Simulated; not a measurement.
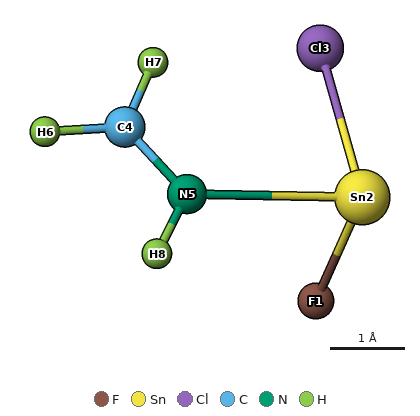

Figure 1. The starting structure (ball-and-stick view, seen at a tilt; atoms are numbered from 1 in the order of the input). Sticks mark near contacts.

## Run report: CH$_{3}$ClFNSn, nudged elastic band (part 1 of 2)

CH$_{3}$ClFNSn, computed with UKS revPBE-D4/def2-SVP.

The run did not end well. It belongs to a series of runs on one base structure; here: band between the two ends.

## Input
```yaml
crystal:
  periodic: [false, false, false]
  atoms:
    - { symbol: F, position_ang: [0.050847, -2.618796, 0.611517] }
    - { symbol: Sn, position_ang: [1.057318, -1.124202, 1.478204] }
    - { symbol: Cl, position_ang: [2.497878, -0.472353, -0.435522] }
    - { symbol: C, position_ang: [-0.473908, 1.001018, -0.644008] }
    - { symbol: "N", position_ang: [-0.661864, 0.300184, 0.411269] }
    - { symbol: H, position_ang: [-1.292197, 1.545699, -1.159247] }
    - { symbol: H, position_ang: [0.554285, 1.043994, -1.057721] }
    - { symbol: H, position_ang: [-1.640159, 0.267357, 0.739808] }
magnetization:
  spin_polarized: true
basis:
  gaussian: { orbitals: def2-SVP }
hamiltonian:
  xc: revpbe
  dispersion: d4
neb:
  order_check: false
  images: 7
  f_tol: 0.03
  max_iterations: 60
  final_atoms:
    - { symbol: F, position_ang: [-0.22883023, -2.21815608, 0.63856901] }
    - { symbol: Sn, position_ang: [1.07493661, -0.95187769, 1.54894446] }
    - { symbol: Cl, position_ang: [2.41668055, -0.31223791, -0.52065442] }
    - { symbol: C, position_ang: [-0.59995453, 0.40020706, 0.52548167] }
    - { symbol: "N", position_ang: [-0.38837004, 0.77923971, -0.69690509] }
    - { symbol: H, position_ang: [-1.65561341, 0.49400648, 0.85847267] }
    - { symbol: H, position_ang: [0.59147159, 0.64145428, -1.06408843] }
    - { symbol: H, position_ang: [-1.11812055, 1.11026515, -1.34551987] }
  initial_path:
    images:
      - { positions_ang: [[0.050847, -2.618796, 0.611517], [1.057318, -1.124202, 1.478204], [2.497878, -0.472353, -0.435522], [-0.473908, 1.001018, -0.644008], [-0.661864, 0.300184, 0.411269], [-1.292197, 1.545699, -1.159247], [0.554285, 1.043994, -1.057721], [-1.640159, 0.267357, 0.739808]] }
      - { positions_ang: [[0.01655858, -2.47519439, 0.86270826], [0.98377126, -0.98016357, 1.28296131], [2.57242352, -0.61859746, -0.40794788], [-0.41671438, 1.04242774, -0.46854767], [-0.62996541, 0.24858773, 0.08928727], [-1.27382882, 1.51501122, -0.70217421], [0.42680051, 1.08969923, -1.10044774], [-1.58684525, 0.1211305, 0.38846066]] }
      - { positions_ang: [[-0.01772984, -2.33159278, 1.11389952], [0.91022451, -0.83612514, 1.08771863], [2.64696904, -0.76484193, -0.38037376], [-0.35952076, 1.08383749, -0.29308734], [-0.59806682, 0.19699146, -0.23269446], [-1.25546064, 1.48432344, -0.24510142], [0.29931602, 1.13540446, -1.14317448], [-1.53353151, -0.025096, 0.03711332]] }
      - { positions_ang: [[-0.05201826, -2.18799117, 1.36509078], [0.83667777, -0.69208671, 0.89247594], [2.72151456, -0.91108639, -0.35279964], [-0.30232714, 1.12524723, -0.11762701], [-0.56616823, 0.14539518, -0.55467619], [-1.23709246, 1.45363565, 0.21197137], [0.17183153, 1.1811097, -1.18590122], [-1.48021776, -0.17132249, -0.31423402]] }
      - { positions_ang: [[-0.08630668, -2.04438956, 1.61628204], [0.76313102, -0.54804828, 0.69723325], [2.79606008, -1.05733086, -0.32522552], [-0.24513352, 1.16665698, 0.05783332], [-0.53426964, 0.09379891, -0.87665793], [-1.21872428, 1.42294787, 0.66904415], [0.04434704, 1.22681493, -1.22862796], [-1.42690401, -0.31754899, -0.66558136]] }
      - { positions_ang: [[-0.12193757, -2.08783119, 1.37185378], [0.84108242, -0.64900563, 0.91016105], [2.7012152, -0.87105762, -0.37408274], [-0.33383877, 0.9750445, 0.17474541], [-0.49779474, 0.26515911, -0.83171972], [-1.32794656, 1.19071252, 0.71640128], [0.18112818, 1.08047476, -1.18749307], [-1.34970815, 0.03940454, -0.83556599]] }
      - { positions_ang: [[-0.15756845, -2.13127282, 1.12742552], [0.91903381, -0.74996298, 1.12308886], [2.60637032, -0.68478438, -0.42293997], [-0.42254402, 0.78343202, 0.29165749], [-0.46131984, 0.43651931, -0.78678151], [-1.43716884, 0.95847718, 0.76375841], [0.31790931, 0.9341346, -1.14635819], [-1.27251228, 0.39635808, -1.00555062]] }
      - { positions_ang: [[-0.19319934, -2.17471445, 0.88299727], [0.99698521, -0.85092033, 1.33601666], [2.51152544, -0.49851115, -0.47179719], [-0.51124927, 0.59181954, 0.40856958], [-0.42484494, 0.60787951, -0.7418433], [-1.54639113, 0.72624183, 0.81111554], [0.45469045, 0.78779444, -1.10522331], [-1.19531642, 0.75331161, -1.17553525]] }
      - { positions_ang: [[-0.22883023, -2.21815608, 0.63856901], [1.07493661, -0.95187769, 1.54894446], [2.41668055, -0.31223791, -0.52065442], [-0.59995453, 0.40020706, 0.52548167], [-0.38837004, 0.77923971, -0.69690509], [-1.65561341, 0.49400648, 0.85847267], [0.59147159, 0.64145428, -1.06408843], [-1.11812055, 1.11026515, -1.34551987]] }
```

Hardware: 2 threads of Arm Neoverse V2, 24 GiB of memory available, shared host.

Run as:
```bash
dft run input.yaml --threads 2 --pin off --max-ram 3072MiB --backend cpu --events-out ev --progress --plain --runs-dir out
```

## The program's output
```
Engine: dft, aarch64-unknown-linux-gnu
Functional definition: revPBE
  parameter kappa = 1.245
  parameter beta = 0.06672455060314922
  exchange = pbe_x(kappa = kappa, mu = beta*pi^2/3)
  correlation = pbe_c(beta = beta)
1138 factors; their error is unknown
mean field evaluation 1: about -23631.6338 eV, gradient 4.1e1 eV
mean field evaluation 2: about -23534.4764 eV, gradient 1.6e2 eV
mean field evaluation 4: about -23637.4360 eV, gradient 1.7e1 eV
mean field evaluation 8: about -23638.6137 eV, gradient 1.9e-1 eV
mean field evaluation 16: about -23638.5604 eV, gradient 3.0e-4 eV
mean field -23638.56041750 eV, -868.7010725515 hartree, gradient 1.1e-5 eV, S^2 0.000000; 0 other end points of the search recorded, 0 dependent functions left out
the calculation of the forces begins
reference -23638.56046262 eV, -868.7010742096 hartree; 32, 32 occupied and 69, 69 virtual orbitals, 1138 factors
1138 factors; their error is unknown
mean field evaluation 32: about -23637.7918 eV, gradient 1.0e-2 eV
mean field -23637.79177329 eV, -868.6728253976 hartree, gradient 1.4e-5 eV, S^2 0.000000; 0 other end points of the search recorded, 0 dependent functions left out
[... from here on the field's lines of each further geometry are left out, up to the last ...]
NEB iter   1: max|band force component| = 8.234e1 eV/Å  barrier→ = 15.7970 eV  barrier← = 15.0525 eV  Δτ_max = 0.1978 Å  (470 SCF iters)
NEB iter   2: max|band force component| = 4.458e0 eV/Å  barrier→ = 4.9380 eV  barrier← = 4.1935 eV  Δτ_max = 0.2000 Å  (305 SCF iters)
NEB iter   3: max|band force component| = 5.517e0 eV/Å  barrier→ = 4.2127 eV  barrier← = 3.4681 eV  Δτ_max = 0.0997 Å  (282 SCF iters)
NEB iter   4: max|band force component| = 4.166e0 eV/Å  barrier→ = 4.0961 eV  barrier← = 3.3515 eV  Δτ_max = 0.1010 Å  (257 SCF iters)
NEB iter   5: max|band force component| = 3.233e0 eV/Å  barrier→ = 3.9238 eV  barrier← = 3.1793 eV  Δτ_max = 0.0998 Å  (246 SCF iters)
NEB iter   6: max|band force component| = 1.220e0 eV/Å  barrier→ = 3.8089 eV  barrier← = 3.0644 eV  Δτ_max = 0.1988 Å  (245 SCF iters)
NEB iter   7: max|band force component| = 2.847e0 eV/Å  barrier→ = 3.8077 eV  barrier← = 3.0632 eV  Δτ_max = 0.1003 Å  (241 SCF iters)
NEB iter   8: max|band force component| = 2.284e0 eV/Å  barrier→ = 3.7564 eV  barrier← = 3.0119 eV  Δτ_max = 0.0996 Å  (236 SCF iters)
NEB iter   9: max|band force component| = 6.129e-1 eV/Å  barrier→ = 3.6582 eV  barrier← = 2.9137 eV  Δτ_max = 0.1988 Å  (238 SCF iters)
NEB iter  10: max|band force component| = 1.007e0 eV/Å  barrier→ = 3.2329 eV  barrier← = 2.4883 eV  Δτ_max = 0.1987 Å  (236 SCF iters)
NEB iter  11: max|band force component| = 1.838e0 eV/Å  barrier→ = 2.7290 eV  barrier← = 1.9845 eV  Δτ_max = 0.1002 Å  (237 SCF iters)
NEB iter  12: max|band force component| = 1.582e0 eV/Å  barrier→ = 2.5462 eV  barrier← = 1.8016 eV  Δτ_max = 0.0999 Å  (234 SCF iters)
NEB iter  13: max|band force component| = 9.824e-1 eV/Å  barrier→ = 2.4987 eV  barrier← = 1.7542 eV  Δτ_max = 0.0997 Å  (237 SCF iters)
NEB iter  14: max|band force component| = 4.364e-1 eV/Å  barrier→ = 2.4948 eV  barrier← = 1.7503 eV  CI = image 5  Δτ_max = 0.1937 Å  (233 SCF iters)
NEB iter  15: max|band force component| = 7.233e-1 eV/Å  barrier→ = 2.4723 eV  barrier← = 1.7278 eV  CI = image 5  Δτ_max = 0.1983 Å  (241 SCF iters)
NEB iter  16: max|band force component| = 3.876e-1 eV/Å  barrier→ = 2.4947 eV  barrier← = 1.7502 eV  CI = image 5  Δτ_max = 0.1982 Å  (243 SCF iters)
NEB iter  17: max|band force component| = 6.112e-1 eV/Å  barrier→ = 2.5158 eV  barrier← = 1.7713 eV  CI = image 5  Δτ_max = 0.0985 Å  (241 SCF iters)
NEB iter  18: max|band force component| = 5.310e-1 eV/Å  barrier→ = 2.5038 eV  barrier← = 1.7593 eV  CI = image 5  Δτ_max = 0.1005 Å  (237 SCF iters)
NEB iter  19: max|band force component| = 3.604e-1 eV/Å  barrier→ = 2.4927 eV  barrier← = 1.7482 eV  CI = image 5  Δτ_max = 0.2000 Å  (236 SCF iters)
NEB iter  20: max|band force component| = 6.092e-1 eV/Å  barrier→ = 2.4725 eV  barrier← = 1.7280 eV  CI = image 5  Δτ_max = 0.2000 Å  (232 SCF iters)
NEB iter  21: max|band force component| = 9.567e-1 eV/Å  barrier→ = 2.4321 eV  barrier← = 1.6876 eV  CI = image 5  Δτ_max = 0.1004 Å  (238 SCF iters)
NEB iter  22: max|band force component| = 1.046e0 eV/Å  barrier→ = 2.3863 eV  barrier← = 1.6417 eV  CI = image 5  Δτ_max = 0.2000 Å  (231 SCF iters)
NEB iter  23: max|band force component| = 1.316e0 eV/Å  barrier→ = 2.2807 eV  barrier← = 1.5362 eV  CI = image 5  Δτ_max = 0.2000 Å  (237 SCF iters)
NEB iter  24: max|band force component| = 2.039e0 eV/Å  barrier→ = 2.2569 eV  barrier← = 1.5124 eV  CI = image 5  Δτ_max = 0.2000 Å  (246 SCF iters)
NEB iter  25: max|band force component| = 2.522e0 eV/Å  barrier→ = 2.4951 eV  barrier← = 1.7506 eV  CI = image 5  Δτ_max = 0.2000 Å  (243 SCF iters)
NEB iter  26: max|band force component| = 3.027e0 eV/Å  barrier→ = 2.4676 eV  barrier← = 1.7231 eV  CI = image 5  Δτ_max = 0.2000 Å  (243 SCF iters)
NEB iter  27: max|band force component| = 3.287e0 eV/Å  barrier→ = 2.4428 eV  barrier← = 1.6983 eV  CI = image 5  Δτ_max = 0.2000 Å  (238 SCF iters)
NEB iter  28: max|band force component| = 3.346e0 eV/Å  barrier→ = 2.4193 eV  barrier← = 1.6748 eV  CI = image 5  Δτ_max = 0.2000 Å  (235 SCF iters)
NEB iter  29: max|band force component| = 3.484e0 eV/Å  barrier→ = 2.3673 eV  barrier← = 1.6228 eV  CI = image 5  Δτ_max = 0.2000 Å  (229 SCF iters)
NEB iter  30: max|band force component| = 3.470e0 eV/Å  barrier→ = 2.2822 eV  barrier← = 1.5377 eV  CI = image 5  Δτ_max = 0.2000 Å  (234 SCF iters)
NEB iter  31: max|band force component| = 3.514e0 eV/Å  barrier→ = 2.2005 eV  barrier← = 1.4560 eV  CI = image 5  Δτ_max = 0.2000 Å  (230 SCF iters)
NEB iter  32: max|band force component| = 3.350e0 eV/Å  barrier→ = 2.1011 eV  barrier← = 1.3566 eV  CI = image 5  Δτ_max = 0.2000 Å  (244 SCF iters)
NEB iter  33: max|band force component| = 2.939e0 eV/Å  barrier→ = 2.0523 eV  barrier← = 1.3078 eV  CI = image 5  Δτ_max = 0.1795 Å  (237 SCF iters)
NEB iter  34: max|band force component| = 2.217e0 eV/Å  barrier→ = 2.2606 eV  barrier← = 1.5161 eV  CI = image 5  Δτ_max = 0.1328 Å  (240 SCF iters)
NEB iter  35: max|band force component| = 2.097e0 eV/Å  barrier→ = 2.5071 eV  barrier← = 1.7626 eV  CI = image 5  Δτ_max = 0.1927 Å  (236 SCF iters)
NEB iter  36: max|band force component| = 1.815e0 eV/Å  barrier→ = 2.7418 eV  barrier← = 1.9973 eV  CI = image 5  Δτ_max = 0.1995 Å  (231 SCF iters)
NEB iter  37: max|band force component| = 2.198e0 eV/Å  barrier→ = 2.9046 eV  barrier← = 2.1601 eV  CI = image 5  Δτ_max = 0.1990 Å  (239 SCF iters)
NEB iter  38: max|band force component| = 2.029e0 eV/Å  barrier→ = 2.9337 eV  barrier← = 2.1891 eV  CI = image 5  Δτ_max = 0.1920 Å  (238 SCF iters)
NEB iter  39: max|band force component| = 1.488e0 eV/Å  barrier→ = 2.9545 eV  barrier← = 2.2100 eV  CI = image 5  Δτ_max = 0.1631 Å  (246 SCF iters)
NEB iter  40: max|band force component| = 1.329e0 eV/Å  barrier→ = 3.0208 eV  barrier← = 2.2763 eV  CI = image 5  Δτ_max = 0.1491 Å  (246 SCF iters)
NEB iter  41: max|band force component| = 1.273e0 eV/Å  barrier→ = 2.8573 eV  barrier← = 2.1128 eV  CI = image 5  Δτ_max = 0.1600 Å  (231 SCF iters)
NEB iter  42: max|band force component| = 1.033e0 eV/Å  barrier→ = 2.8588 eV  barrier← = 2.1142 eV  CI = image 5  Δτ_max = 0.1391 Å  (238 SCF iters)
NEB iter  43: max|band force component| = 8.202e-1 eV/Å  barrier→ = 2.8294 eV  barrier← = 2.0849 eV  CI = image 5  Δτ_max = 0.0820 Å  (233 SCF iters)
NEB iter  44: max|band force component| = 5.556e-1 eV/Å  barrier→ = 2.7881 eV  barrier← = 2.0436 eV  CI = image 5  Δτ_max = 0.1988 Å  (230 SCF iters)
NEB iter  45: max|band force component| = 4.717e-1 eV/Å  barrier→ = 2.7453 eV  barrier← = 2.0008 eV  CI = image 5  Δτ_max = 0.1975 Å  (232 SCF iters)
NEB iter  46: max|band force component| = 4.954e-1 eV/Å  barrier→ = 2.6844 eV  barrier← = 1.9399 eV  CI = image 5  Δτ_max = 0.0999 Å  (231 SCF iters)
NEB iter  47: max|band force component| = 4.861e-1 eV/Å  barrier→ = 2.6581 eV  barrier← = 1.9136 eV  CI = image 5  Δτ_max = 0.1001 Å  (228 SCF iters)
NEB iter  48: max|band force component| = 5.007e-1 eV/Å  barrier→ = 2.6312 eV  barrier← = 1.8867 eV  CI = image 5  Δτ_max = 0.1003 Å  (226 SCF iters)
NEB iter  49: max|band force component| = 4.659e-1 eV/Å  barrier→ = 2.6072 eV  barrier← = 1.8627 eV  CI = image 5  Δτ_max = 0.1007 Å  (226 SCF iters)
NEB iter  50: max|band force component| = 2.931e-1 eV/Å  barrier→ = 2.5868 eV  barrier← = 1.8423 eV  CI = image 5  Δτ_max = 0.1002 Å  (235 SCF iters)
NEB iter  51: max|band force component| = 2.851e-1 eV/Å  barrier→ = 2.5836 eV  barrier← = 1.8391 eV  CI = image 5  Δτ_max = 0.0503 Å  (238 SCF iters)
NEB iter  52: max|band force component| = 1.990e-1 eV/Å  barrier→ = 2.5825 eV  barrier← = 1.8380 eV  CI = image 5  Δτ_max = 0.0251 Å  (240 SCF iters)
NEB iter  53: max|band force component| = 2.078e-1 eV/Å  barrier→ = 2.5806 eV  barrier← = 1.8360 eV  CI = image 5  Δτ_max = 0.0250 Å  (234 SCF iters)
NEB iter  54: max|band force component| = 1.932e-1 eV/Å  barrier→ = 2.5769 eV  barrier← = 1.8324 eV  CI = image 5  Δτ_max = 0.0250 Å  (239 SCF iters)
NEB iter  55: max|band force component| = 1.558e-1 eV/Å  barrier→ = 2.5749 eV  barrier← = 1.8304 eV  CI = image 5  Δτ_max = 0.0250 Å  (240 SCF iters)
NEB iter  56: max|band force component| = 1.445e-1 eV/Å  barrier→ = 2.5741 eV  barrier← = 1.8296 eV  CI = image 5  Δτ_max = 0.0250 Å  (242 SCF iters)
NEB iter  57: max|band force component| = 1.621e-1 eV/Å  barrier→ = 2.5737 eV  barrier← = 1.8292 eV  CI = image 5  Δτ_max = 0.0251 Å  (238 SCF iters)
NEB iter  58: max|band force component| = 1.686e-1 eV/Å  barrier→ = 2.5735 eV  barrier← = 1.8290 eV  CI = image 5  Δτ_max = 0.0250 Å  (230 SCF iters)
NEB iter  59: max|band force component| = 1.792e-1 eV/Å  barrier→ = 2.5734 eV  barrier← = 1.8289 eV  CI = image 5  Δτ_max = 0.0500 Å  (216 SCF iters)
the calculation of the forces begins
reference -23636.21969457 eV, -868.6150525702 hartree; 32, 32 occupied and 69, 69 virtual orbitals, 1138 factors
these checks for a lower state are left out or cut short: starts, cluster_reference, orbital_swaps, neighbouring_geometries, increment
1138 factors; their error is unknown
mean field -23637.60527280 eV, -868.6659716311 hartree, gradient 7.5e-5 eV, S^2 0.000000; 0 other end points of the search recorded, 0 dependent functions left out
the calculation of the forces begins
reference -23637.60531756 eV, -868.6659732761 hartree; 32, 32 occupied and 69, 69 virtual orbitals, 1138 factors
NEB iter  60: max|band force component| = 2.027e-1 eV/Å  barrier→ = 2.5734 eV  barrier← = 1.8289 eV  CI = image 5  Δτ_max = 0.1009 Å  (217 SCF iters)
```

Timing: the revPBE-D4/def2-SVP path search behind this (8 atoms in its input) lasted 17 min of wall time on 2 threads of Arm Neoverse V2. The machine was shared, so the time is rough. The program was a development build.
